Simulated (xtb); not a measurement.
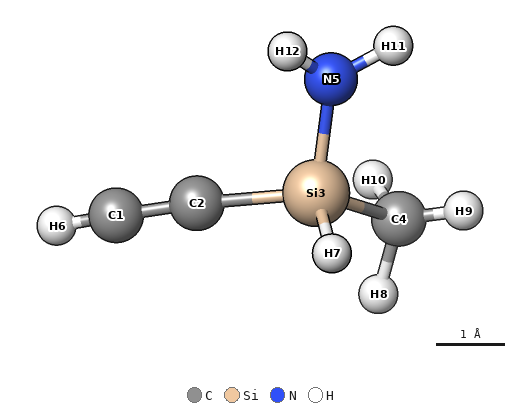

Figure 1. The starting structure (ball-and-stick view, seen at a tilt; atoms are numbered from 1 in the order of the input). Bond lengths as drawn: C–C 1.23 Å, C–H 0.94 to 1.22 Å, C–Si 1.84 to 2.00 Å, H–N 0.97 to 1.05 Å, H–Si 1.43 Å and N–Si 1.74 Å.

Geometry relaxation of C3H7NSi (part 1 of 4)

The run: geometry relaxation of C3H7NSi, SMILES C#C[SiH](C)N. Method and program: GFN1-xTB (xtb 6.7.1).

The input (struc.xyz):
```
12

C     -1.51047000     2.40620000    -0.35605000
C     -0.77982000     1.42018000    -0.32137000
Si     0.44690000     0.05312000    -0.40656000
C      0.93702000    -0.69086000     1.38522000
N     -0.40206000    -1.24153000    -1.20941000
H     -2.09229000     3.13794000    -0.23384000
H      1.59844000     0.57319000    -1.08255000
H      1.33236000     0.26978000     2.03431000
H      1.57058000    -1.45925000     1.33187000
H     -0.03817000    -0.87063000     1.95261000
H     -0.12412000    -2.25774000    -1.17446000
H     -0.88222000    -1.01001000    -2.01587000
```

File xcontrol:
```
$opt
   hessian=lindh
$end
```

Launched with:
```bash
xtb struc.xyz -I xcontrol --gfn 1 --uhf 0 -o tight -P 1 > struc.out
```

Log:
```
* xtb version 6.7.1
   ID    Z sym.   atoms
    1    6 C      1, 2, 4
    2   14 Si     3
    3    7 N      5
    4    1 H      6-12

           -------------------------------------------------
          |                Calculation Setup                |
           -------------------------------------------------

          program call               : xtb struc.xyz -I xcontrol --gfn 1 --uhf 0 -o tight -P 1
          coordinate file            : struc.xyz
          omp threads                :                     1

           -------------------------------------------------
          |                 G F N 1 - x T B                 |
           -------------------------------------------------

      * Hamiltonian:
        H0-scaling (s, p, d)           1.850000    2.250000    2.000000
        zeta-weighting                 0.000000
      * Dispersion:
        s8                             2.400000
        a1                             0.630000
        a2                             5.000000
        s9                             0.000000
      * Repulsion:
        kExp                           1.500000
        rExp                           1.000000
      * Coulomb:
        alpha                          2.000000
        third order                    atomic
        anisotropic                    false
      * Halogen bond correction:
        rad-scale                      1.300000
        damping                        0.440000

          ...................................................
          :                      SETUP                      :
          :.................................................:
          :  # basis functions                  40          :
          :  # atomic orbitals                  39          :
          :  # shells                           25          :
          :  # electrons                        28          :
          :  # halogen bonds                     0          :
          :  max. iterations                   250          :
          :  Hamiltonian                  GFN1-xTB          :
          :  restarted?                      false          :
          :  GBSA solvation                  false          :
          :  PC potential                    false          :
          :  electronic temp.          300.0000000     K    :
          :  accuracy                    1.0000000          :
          :  -> integral cutoff          0.2500000E+02      :
          :  -> integral neglect         0.1000000E-07      :
          :  -> SCF convergence          0.1000000E-05 Eh   :
          :  -> wf. convergence          0.2000000E-04 e    :
          :  Broyden damping             0.4000000          :
          :  net charge                          0          :
          :  unpaired electrons                  0          :
          ...................................................

 iter      E             dE          RMSdq      gap      omega  full diag
   1    -15.3668678 -0.153669E+02  0.813E+00    4.48       0.0  T
   2    -15.3846421 -0.177743E-01  0.489E+00    4.66       1.0  T
   3    -15.3760677  0.857440E-02  0.951E-01    4.56       1.0  T
   4    -15.3866527 -0.105850E-01  0.285E-01    4.51       1.0  T
   5    -15.3871482 -0.495420E-03  0.613E-02    4.57       1.0  T
   6    -15.3871708 -0.226176E-04  0.123E-02    4.57       2.4  T
   7    -15.3871716 -0.788113E-06  0.412E-03    4.57       7.0  T
   8    -15.3871716 -0.176825E-07  0.578E-04    4.57      49.9  T
   9    -15.3871716 -0.129969E-08  0.975E-05    4.57     296.2  T
  10    -15.3871716 -0.812399E-10  0.309E-05    4.57     933.8  T

   *** convergence criteria satisfied after 10 iterations ***

         #    Occupation            Energy/Eh            Energy/eV
      -------------------------------------------------------------
         1        2.0000           -0.7351522             -20.0045
       ...           ...                  ...                  ...
         8        2.0000           -0.4908864             -13.3577
         9        2.0000           -0.4750744             -12.9274
        10        2.0000           -0.4632838             -12.6066
        11        2.0000           -0.4507280             -12.2649
        12        2.0000           -0.4474808             -12.1766
        13        2.0000           -0.4246416             -11.5551
        14        2.0000           -0.4105024             -11.1703 (HOMO)
        15                         -0.2424784              -6.5982 (LUMO)
        16                         -0.2361062              -6.4248
        17                         -0.1407135              -3.8290
        18                         -0.1305381              -3.5521
        19                         -0.1107011              -3.0123
       ...                                ...                  ...
        39                          1.4549998              39.5926
      -------------------------------------------------------------
                  HL-Gap            0.1680240 Eh            4.5722 eV
             Fermi-level           -0.3264904 Eh           -8.8843 eV

 SCC (total)                   0 d,  0 h,  0 min,  0.027 sec
 SCC setup                      ...        0 min,  0.000 sec (  0.991%)
 Dispersion                     ...        0 min,  0.000 sec (  0.373%)
 classical contributions        ...        0 min,  0.000 sec (  0.172%)
 integral evaluation            ...        0 min,  0.006 sec ( 23.904%)
 iterations                     ...        0 min,  0.007 sec ( 25.649%)
 molecular gradient             ...        0 min,  0.013 sec ( 47.544%)
 printout                       ...        0 min,  0.000 sec (  1.258%)

         :::::::::::::::::::::::::::::::::::::::::::::::::::::
         ::                     SUMMARY                     ::
         :::::::::::::::::::::::::::::::::::::::::::::::::::::
         :: total energy             -15.112042115995 Eh    ::
         :: gradient norm              0.279762469641 Eh/a0 ::
         :: HOMO-LUMO gap              4.572165733617 eV    ::
         ::.................................................::
         :: SCC energy               -15.387171593797 Eh    ::
         :: -> electrostatic           0.020079351837 Eh    ::
         :: repulsion energy           0.279216968616 Eh    ::
         :: dispersion energy         -0.004087490814 Eh    ::
         :: halogen bond corr.         0.000000000000 Eh    ::
         :: add. restraining           0.000000000000 Eh    ::
         :: total charge              -0.000000000000 e     ::
         :::::::::::::::::::::::::::::::::::::::::::::::::::::

      -----------------------------------------------------------
     |                   =====================                   |
     |                        A N C O P T                        |
     |                   =====================                   |
     |               Approximate Normal Coordinate               |
     |                Rational Function Optimizer                |
      -----------------------------------------------------------
      -----------------------------------------------------------
     |                   =====================                   |
     |                        A N C O P T                        |
     |                   =====================                   |
     |               Approximate Normal Coordinate               |
     |                Rational Function Optimizer                |
      -----------------------------------------------------------

          ...................................................
          :                      SETUP                      :
          :.................................................:
          :   optimization level             tight          :
          :   max. optcycles                   200          :
          :   ANC micro-cycles                  20          :
          :   degrees of freedom                30          :
          :.................................................:
          :   RF solver                   davidson          :
          :   write xtbopt.log                true          :
          :   linear?                        false          :
          :   energy convergence         0.1000000E-05 Eh   :
          :   grad. convergence          0.8000000E-03 Eh/α :
          :   maxmium RF displ.          1.0000000          :
          :   Hlow (freq-cutoff)         0.1000000E-01      :
          :   Hmax (freq-cutoff)         5.0000000          :
          :   S6 in model hess.         20.0000000          :
          ...................................................

generating ANC from exact Hessian ...
Using Lindh-Hessian (2007)
 Shifting diagonal of input Hessian by    8.3297823808570776E-003
 Lowest  eigenvalues of input Hessian
    0.000000    0.000000    0.000000    0.000000    0.000000    0.000000
    0.010000    0.013930    0.016321    0.019805    0.028662    0.031688
    0.035295    0.040953    0.046321    0.059296    0.086650    0.099929
 Highest eigenvalues
    1.106884    1.271844    1.391323    1.507224    1.799567    2.578177

........................................................................
.............................. CYCLE    1 ..............................
........................................................................

 iter      E             dE          RMSdq      gap      omega  full diag
   1    -15.3871716 -0.153872E+02  0.775E-06    4.57       0.0  T
   2    -15.3871716 -0.214939E-12  0.464E-06    4.57    6219.2  T
   3    -15.3871716 -0.852651E-13  0.250E-06    4.57   11562.3  T
     SCC iter.                  ...        0 min,  0.002 sec
     gradient                   ...        0 min,  0.013 sec
 * total energy  :   -15.1120421 Eh     change       -0.3808509E-11 Eh
   gradient norm :     0.2797625 Eh/α   predicted     0.0000000E+00 (-100.00%)
   displ. norm   :     0.2544666 α      lambda       -0.5618344E-01
   maximum displ.:     0.1162291 α      in ANC's #26, #12, #21, ...

........................................................................
.............................. CYCLE    2 ..............................
........................................................................

 iter      E             dE          RMSdq      gap      omega  full diag
   1    -15.4011631 -0.154012E+02  0.898E-02    4.77       0.0  T
   2    -15.4011822 -0.190555E-04  0.590E-02    4.79       1.0  T
   3    -15.4011833 -0.104735E-05  0.149E-02    4.79       1.9  T
   4    -15.4011859 -0.260084E-05  0.104E-02    4.79       2.8  T
   5    -15.4011861 -0.241572E-06  0.170E-03    4.79      17.0  T
   6    -15.4011861 -0.306907E-08  0.322E-04    4.79      89.7  T
   7    -15.4011861 -0.923382E-09  0.630E-05    4.79     458.0  T
   8    -15.4011861 -0.184261E-10  0.989E-06    4.79    2920.3  T
     SCC iter.                  ...        0 min,  0.005 sec
     gradient                   ...        0 min,  0.013 sec
 * total energy  :   -15.1461951 Eh     change       -0.3415293E-01 Eh
   gradient norm :     0.0704540 Eh/α   predicted    -0.2991076E-01 ( -12.42%)
   displ. norm   :     0.1627505 α      lambda       -0.8306127E-02
   maximum displ.:     0.0699172 α      in ANC's #18, #12, #27, ...

........................................................................
.............................. CYCLE    3 ..............................
........................................................................

 iter      E             dE          RMSdq      gap      omega  full diag
   1    -15.4067636 -0.154068E+02  0.543E-02    4.82       0.0  T
   2    -15.4067694 -0.575193E-05  0.305E-02    4.83       1.0  T
   3    -15.4067701 -0.714268E-06  0.751E-03    4.83       3.8  T
   4    -15.4067703 -0.160699E-06  0.351E-03    4.83       8.2  T
   5    -15.4067703 -0.237018E-07  0.909E-04    4.83      31.8  T
   6    -15.4067703 -0.630328E-08  0.303E-04    4.83      95.2  T
   7    -15.4067703 -0.483052E-09  0.484E-05    4.83     596.1  T
   8    -15.4067703 -0.535749E-11  0.757E-06    4.83    3813.4  T
     SCC iter.                  ...        0 min,  0.005 sec
     gradient                   ...        0 min,  0.011 sec
 * total energy  :   -15.1509509 Eh     change       -0.4755864E-02 Eh
   gradient norm :     0.0275016 Eh/α   predicted    -0.4263068E-02 ( -10.36%)
   displ. norm   :     0.1119642 α      lambda       -0.1403653E-02
   maximum displ.:     0.0438916 α      in ANC's #8, #11, #15, ...

........................................................................
.............................. CYCLE    4 ..............................
........................................................................

 iter      E             dE          RMSdq      gap      omega  full diag
   1    -15.4059554 -0.154060E+02  0.326E-02    4.84       0.0  T
   2    -15.4059595 -0.411359E-05  0.147E-02    4.86       2.0  T
   3    -15.4059597 -0.152235E-06  0.621E-03    4.86       4.6  T
   4    -15.4059597 -0.213236E-07  0.140E-03    4.86      20.6  T
   5    -15.4059597 -0.580495E-08  0.327E-04    4.86      88.2  T
   6    -15.4059597 -0.649832E-09  0.143E-04    4.86     201.7  T
   7    -15.4059597 -0.111299E-09  0.147E-05    4.86    1957.9  T
     SCC iter.                  ...        0 min,  0.004 sec
     gradient                   ...        0 min,  0.012 sec
 * total energy  :   -15.1518478 Eh     change       -0.8968717E-03 Eh
   gradient norm :     0.0156894 Eh/α   predicted    -0.7106240E-03 ( -20.77%)
   displ. norm   :     0.1324029 α      lambda       -0.7740080E-03
   maximum displ.:     0.0900889 α      in ANC's #1, #5, #6, ...

........................................................................
.............................. CYCLE    5 ..............................
........................................................................

 iter      E             dE          RMSdq      gap      omega  full diag
   1    -15.4062398 -0.154062E+02  0.280E-02    4.87       0.0  T
   2    -15.4062439 -0.406895E-05  0.126E-02    4.88       2.3  T
   3    -15.4062441 -0.177630E-06  0.586E-03    4.89       4.9  T
   4    -15.4062441 -0.156884E-07  0.156E-03    4.89      18.5  T
   5    -15.4062441 -0.406615E-08  0.350E-04    4.89      82.5  T
   6    -15.4062441 -0.463650E-09  0.177E-04    4.89     163.5  T
   7    -15.4062441 -0.189909E-09  0.222E-05    4.89    1298.5  T
     SCC iter.                  ...        0 min,  0.005 sec
     gradient                   ...        0 min,  0.011 sec
 * total energy  :   -15.1521749 Eh     change       -0.3270929E-03 Eh
   gradient norm :     0.0136849 Eh/α   predicted    -0.3937900E-03 (  20.39%)
   displ. norm   :     0.1282708 α      lambda       -0.5475025E-03
   maximum displ.:     0.1077302 α      in ANC's #1, #6, #10, ...

........................................................................
.............................. CYCLE    6 ..............................
........................................................................

 iter      E             dE          RMSdq      gap      omega  full diag
   1    -15.4082566 -0.154083E+02  0.134E-02    4.89       0.0  T
   2    -15.4082577 -0.107136E-05  0.722E-03    4.89       4.0  T
   3    -15.4082577 -0.498886E-07  0.250E-03    4.89      11.6  T
   4    -15.4082577 -0.311425E-08  0.395E-04    4.89      73.2  T
   5    -15.4082577 -0.279831E-09  0.135E-04    4.89     213.5  T
   6    -15.4082577 -0.765521E-10  0.237E-05    4.89    1216.6  T
     SCC iter.                  ...        0 min,  0.005 sec
     gradient                   ...        0 min,  0.012 sec
 * total energy  :   -15.1523606 Eh     change       -0.1857409E-03 Eh
   gradient norm :     0.0119757 Eh/α   predicted    -0.2782541E-03 (  49.81%)
   displ. norm   :     0.0392131 α      lambda       -0.2472701E-03
   maximum displ.:     0.0259417 α      in ANC's #1, #8, #13, ...
```

Time and hardware: the xtb run behind this (12 atoms in its input) took 0.39 s of wall time on one thread of Intel Xeon at 2.5 GHz (Skylake/Cascade Lake). The host was shared with other jobs, which can slow a run.
